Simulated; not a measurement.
# ZrSi₃O₈: single-point calculation

- system: ZrSi₃O₈ (12 atoms in the cell)
- method: DFT PBE, scalar-relativistic, plane waves, PAW, no spin polarisation

The structure was made by a generator, so it may or may not be a known phase. Figures and captions count atoms from 1; the log counts them from 0 in places.

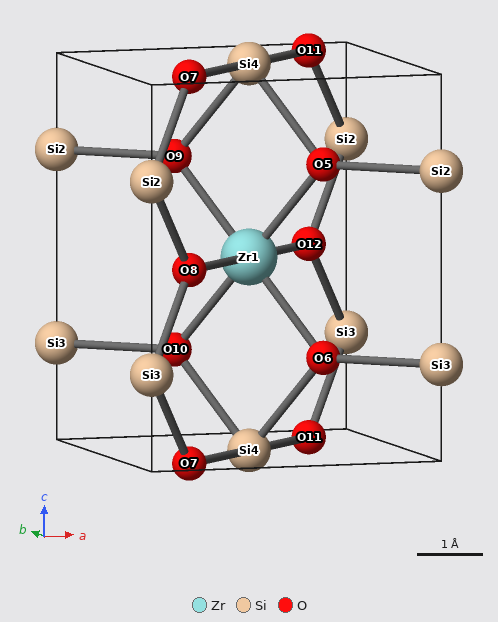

*The structure as given in the input (ball-and-stick view of the cell of the calculation, seen slightly off an axis; atoms are numbered from 1 in the order of the input).*

Near neighbours in the crystal (not all of them lie inside the picture): Zr has 6 O at 1.99 to 2.05 Å; Si has 6 O at 1.99 to 2.05 Å; O has 2 Si at 1.99 to 2.05 Å and 1 Zr at 1.99 to 2.05 Å; O has 3 Si at 1.99 to 2.05 Å.

### Input
```yaml
crystal:
  lattice:
    - [3.34402822, -3.34402822, 0.0]
    - [3.34402822, 3.34402822, 0.0]
    - [0.0, 0.0, 6.03644878]
  atoms:
    - { symbol: Zr, position: [0.5, 0.5, 0.5] }
    - { symbol: Si, position: [0.0, 0.0, 0.75] }
    - { symbol: Si, position: [0.0, 0.0, 0.25] }
    - { symbol: Si, position: [0.5, 0.5, 0.0] }
    - { symbol: O, position: [0.69330001, 0.30669999, 0.75] }
    - { symbol: O, position: [0.69330001, 0.30669999, 0.25] }
    - { symbol: O, position: [0.19330001, 0.19330001, 0.0] }
    - { symbol: O, position: [0.19330001, 0.19330001, 0.5] }
    - { symbol: O, position: [0.30669999, 0.69330001, 0.75] }
    - { symbol: O, position: [0.30669999, 0.69330001, 0.25] }
    - { symbol: O, position: [0.80669999, 0.80669999, 0.0] }
    - { symbol: O, position: [0.80669999, 0.80669999, 0.5] }
basis:
  ecutwfc: 420
kpoints:
  mp_grid: { grid: [4, 4, 4] }
hamiltonian:
  xc: pbe
scf:
  occupations: { method: gaussian, width: 0.1 }
  lower_state_search: "off"
output:
  forces: true
  stress: true
  eigenvalues: true
```

Run on 1 thread of Arm Neoverse V2, 64 GiB of memory available, shared host.

Run as:
```bash
dft run input.yaml --threads 1 --pin off --max-ram 2560MiB --backend cpu --events-out ev --progress --plain --runs-dir out
```

### Log
```
Engine: dft, aarch64-unknown-linux-gnu
Pseudopotentials: kind: paw
Pseudopotential: Zr, paw, valence charge 12, recommended cutoff 420 eV (normal), Zr.paw
Pseudopotential: Si, paw, valence charge 4, recommended cutoff 420 eV (normal), Si.paw
Pseudopotential: O, paw, valence charge 6, recommended cutoff 420 eV (normal), O.paw
Functional definition: PBE
  parameter kappa = 0.804
  parameter beta = 0.06672455060314922
  exchange = pbe_x(kappa = kappa, mu = beta*pi^2/3)
  correlation = pbe_c(beta = beta)
Crystal: 12 atoms, lattice volume = 135.005 Å³
Basis set: ecut = 420 eV, 2613 PW (Γ), exchange–correlation on 64×64×90 points (8 copies of the dense FFT grid, shifted against one another)
Bands: 48, of which v1, the nominal top of the filled ones, is band 36 counted from 1 (35 counted from 0)
Symmetry: 8 space group operations
Space group: Cmmm (ITA 65), of the structure as read, at distance tolerance 5.1e-5 Å
k-points: 21 of 64
Non-local potential: Zr, projectors of the file, l = 0: 3, l = 1: 2, l = 2: 2, l = 3: 2
Non-local potential: Si, projectors of the file, l = 0: 2, l = 1: 2, l = 2: 2
Non-local potential: O, projectors of the file, l = 0: 2, l = 1: 2, l = 2: 1
PAW form: soft (Blöchl's): semilocal exchange-correlation on the pseudo side does not see the compensation charge
PAW one-centre angular grid: Zr, 590 points (default); XC on 64 Gauss nodes
PAW one-centre angular grid: Si, 110 points (default); XC on 64 Gauss nodes
PAW one-centre angular grid: O, 110 points (default); XC on 64 Gauss nodes
Initial density: superposition of atomic densities (neutral atoms: chi_scale 0, normalization atom), corrected by the library's trained network
Initial wavefunctions: pseudopotential atomic-orbital guess
Functional: x = pbe(κ = 0.804, μ = 0.2195149727645171), c = pbe(β = 0.06672455060314922)
SCF iter   1: F=—  HF=-10637.706019 eV  |F-HF|=—  |Δ(HF+E_count)|=         —  Δρ=3.22e-3  dr2=7.89e-3  ethr=1.77e-3  ⟨swp⟩=6.2  Hψ=4364  notcnv=0  defer=21
preconditioner: auto → Resta (q_TF=auto, 2.457 Å⁻¹)  ε∞=4.3  [insulator: Δε(μ)=1.633 eV  Ē_g=14.801 eV  σ=0.100 eV  W_gap=1.00  n_scr=28 (ndim 8)  ℏωp=26.7 eV  f_vac=0.000  D(μ)=0.00/eV (n_scr^D=0)  ε∞_Penn≈4.3]
SCF iter   2: F=—  HF=-10637.706592 eV  |F-HF|=—  |Δ(HF+E_count)|=   5.73e-4  Δρ=1.75e-3  dr2=2.42e-3  ethr=1.10e-5  ⟨swp⟩=2.0  Hψ=1910  notcnv=0  defer=28
SCF iter   3: F=—  HF=-10637.707318 eV  |F-HF|=—  |Δ(HF+E_count)|=   7.26e-4  Δρ=3.44e-4  dr2=1.31e-4  ethr=3.36e-6  ⟨swp⟩=2.5  Hψ=1669  notcnv=0  defer=3
automatic band count: iteration 3 solves 45 bands in place of 48: the levels show a gap, and the empty bands left out lie too high to hold charge; the band table lists the bands solved (type scf.n_extra_bands for more)
SCF iter   4: F=—  HF=-10637.707319 eV  |F-HF|=—  |Δ(HF+E_count)|=   6.09e-8  Δρ=8.82e-5  dr2=9.47e-6  ethr=1.82e-7  ⟨swp⟩=2.0  Hψ=1367  notcnv=0  defer=3
SCF iter   5: F=—  HF=-10637.707355 eV  |F-HF|=—  |Δ(HF+E_count)|=   3.61e-5  Δρ=2.07e-5  dr2=7.48e-7  ethr=1.32e-8  ⟨swp⟩=2.0  Hψ=1541  notcnv=0  defer=3
SCF iter   6: F=—  HF=-10637.707355 eV  |F-HF|=—  |Δ(HF+E_count)|=   4.79e-7  Δρ=7.73e-6  dr2=1.02e-7  ethr=1.39e-10  ⟨swp⟩=9.8  Hψ=4331  notcnv=0
SCF iter   7: F=-10637.707355 eV  HF=-10637.707355 eV  |F-HF|=2.60e-9  |Δ(HF+E_count)|=   2.50e-8  Δρ=2.34e-6  dr2=6.28e-9  ethr=1.39e-10  ⟨swp⟩=4.0  Hψ=3065  notcnv=0
SCF 1 converged in 7 iterations: F = -10637.707355 eV  dr2 = 6.28e-9
  greatest PAW one-centre occupation: 0.995 electrons in one spin orbital (limit 2), on the Zr atom at site 0 (counted from 0), in its partial waves of l = 0
SCF converged after 7 iterations
Free energy (F): -10637.707355 eV
Harris-Foulkes:  -10637.707355 eV  (|F-HF|=2.60e-9)
Internal energy: -10637.707355 eV  (E = F + TS)
E sigma→0 (E₀):  -10637.707355 eV
Fermi energy:    7.616521 eV
--- Per-component energies (eV) ---
  E_band       = -192.371383
  E_kinetic    = 1850.027783
  E_local      = -3773.700950  (includes V_loc(G=0)·N_el)
  E_nonlocal   = 517.074690
  E_hartree    = 1331.163468
  E_xc         = -913.363795
  E_vxc        = -1079.970785  (∫ρ·V_xc dr)
  E_paw        = -5751.804344  (= ΣΔE_a)
  E_vpaw       = -368.145824  (= ΣTr[D̂ρ^β])
  E_aug_tail   = 0.019477  (compensation charges beyond the density's cutoff)
  E_ewald      = -3897.123685
  E_smearing   = -0.000000  (= −TS)
  E_closure    = 0.000000  (closes the sum)
  Σ components = -10637.707355   (vs F -10637.707355, Δ=0.00e0)
--- Forces (eV/Å), atoms counted from 1 ---
  atom   1  Zr    -0.00000000     0.00000000     0.00000000
  atom   2  Si     0.00000000     0.00000000     0.33575824
  atom   3  Si     0.00000000     0.00000000    -0.33575824
  atom   4  Si     0.00000000     0.00000000     0.00000000
  atom   5  O     -0.00000000    -1.85044329     3.39523545
  atom   6  O     -0.00000000    -1.85044329    -3.39523545
  atom   7  O     -1.04956653     0.00000000     0.00000000
  atom   8  O     -4.77970570     0.00000000     0.00000000
  atom   9  O      0.00000000     1.85044329     3.39523545
  atom  10  O      0.00000000     1.85044329    -3.39523545
  atom  11  O      1.04956653     0.00000000     0.00000000
  atom  12  O      4.77970570     0.00000000     0.00000000
  max |Σ_I F_I| component: 2.22e-16 eV/Å
--- Stress (GPa, compression-positive) ---
      -21.336224       0.000000       0.000000
        0.000000     -23.788589       0.000000
        0.000000       0.000000     -27.450569
  P = ⅓ Tr σ = -24.1918 GPa (-241.918 kbar)
--- Band table (eV; the first three rows and the last of 21) ---
  k-point 0: bands = ["-40.3204", "-19.1090", "-18.8033", "-18.6671", "-12.0874", "-10.9246", "-10.2688", "-10.1966", "-10.1824", "-9.8044", "-9.6985", "-9.6376", "-1.8679", "-0.7160", "0.9808", "1.7872", "2.1092", "2.1438", "2.3173", "2.7282", "2.7290", "2.7730", "2.8712", "3.6984", "3.7458", "4.0820", "4.4704", "4.8542", "4.9907", "5.0275", "5.0438", "5.3529", "5.7323", "6.0730", "6.2634", "6.8080", "8.4251", "9.9482", "11.5870", "12.6167", "12.6545", "12.6758", "13.6488", "14.2299", "14.6365"]
  k-point 1: bands = ["-40.3204", "-19.1133", "-18.8027", "-18.6671", "-11.9257", "-11.0713", "-10.3777", "-10.3720", "-10.1528", "-9.6750", "-9.6520", "-9.5776", "-1.8348", "-0.6142", "1.0526", "2.0699", "2.0965", "2.3057", "2.3224", "2.3389", "2.6882", "2.7348", "2.8609", "3.4177", "3.7699", "4.0068", "4.2170", "4.6044", "4.7599", "5.1325", "5.2503", "5.5661", "5.7923", "5.9900", "6.1307", "6.7125", "9.0695", "10.3115", "11.7428", "12.6059", "12.6449", "13.2215", "13.3217", "14.0519", "14.4965"]
  k-point 2: bands = ["-40.3204", "-19.1176", "-18.8022", "-18.6670", "-11.5220", "-11.4983", "-10.4505", "-10.4495", "-10.1179", "-9.7178", "-9.5714", "-9.4813", "-1.7870", "-0.5545", "1.5025", "1.7203", "1.9722", "2.0708", "2.6298", "2.7299", "2.8043", "2.8306", "2.8368", "3.0762", "3.1658", "3.7624", "4.1747", "4.3364", "4.7279", "5.1928", "5.5347", "5.7479", "5.7951", "5.8366", "6.3322", "6.4383", "9.7302", "10.5261", "12.2258", "12.5673", "12.5952", "12.6142", "13.9101", "14.3382", "14.4673"]
  k-point 20: bands = ["-40.3200", "-19.1109", "-18.8135", "-18.6828", "-11.3248", "-10.9990", "-10.5505", "-10.4891", "-10.2214", "-10.0898", "-9.7760", "-9.5682", "-0.9944", "-0.6674", "0.0074", "1.4862", "1.6598", "1.9141", "2.4555", "2.4869", "2.8272", "3.0915", "3.1643", "3.1836", "4.1158", "4.8835", "4.9840", "5.0284", "5.0828", "5.3811", "5.5742", "5.5869", "5.6186", "5.6337", "5.6609", "5.8826", "10.1669", "10.6496", "11.1929", "11.9126", "12.3510", "12.6016", "14.5322", "15.1938", "15.2209"]
```

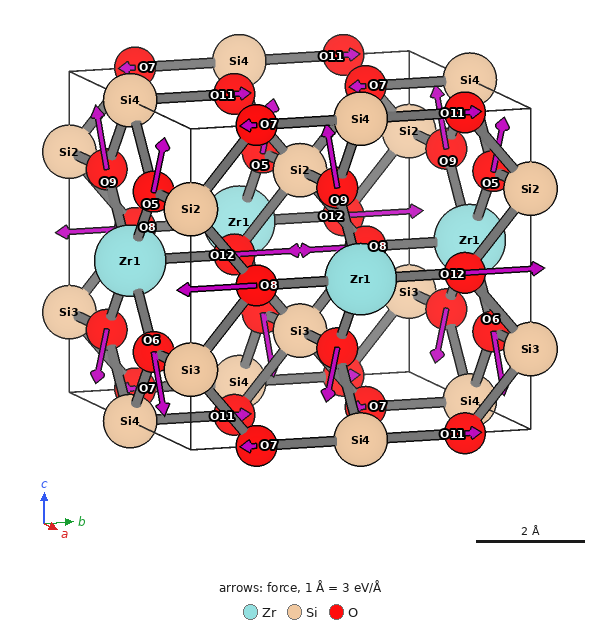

*Forces on the atoms as pink arrows (ball-and-stick view of the cell 2 times as large as that of the calculation, set on its symmetry axes, seen slightly off an axis; atoms are numbered from 1 in the order of the input).*

The largest act on O8, O12 (4.78 eV/Å); O5, O6, O9, O10 (3.87 eV/Å). The geometry is not a stationary point of this energy.

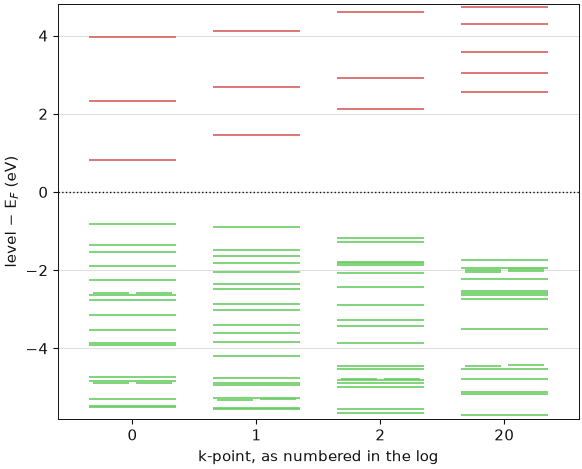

*Kohn–Sham levels near the Fermi level (dotted) at the few k-points that the log prints; levels within 0.02 eV of each other stand side by side.*

Among these points the highest filled and lowest empty levels are 1.62 eV apart, which is the gap on the mesh.

### Results in brief

- outcome: converged
- space group (tolerance 0.01 Å): Cmmm (65)
- electrons treated: 72
- free energy: −10637.7074 eV
- Fermi energy: 7.617 eV
- gap on the k-point mesh: 1.62 eV
- pressure: −24.19 GPa
- largest force (length of the vector): 4.780 eV/Å
- wall time: 8.5 s
- peak memory: 0.42 GiB

### Remarks

The cell is under a tension of 24 GPa at this level, so it is not at its equilibrium volume.
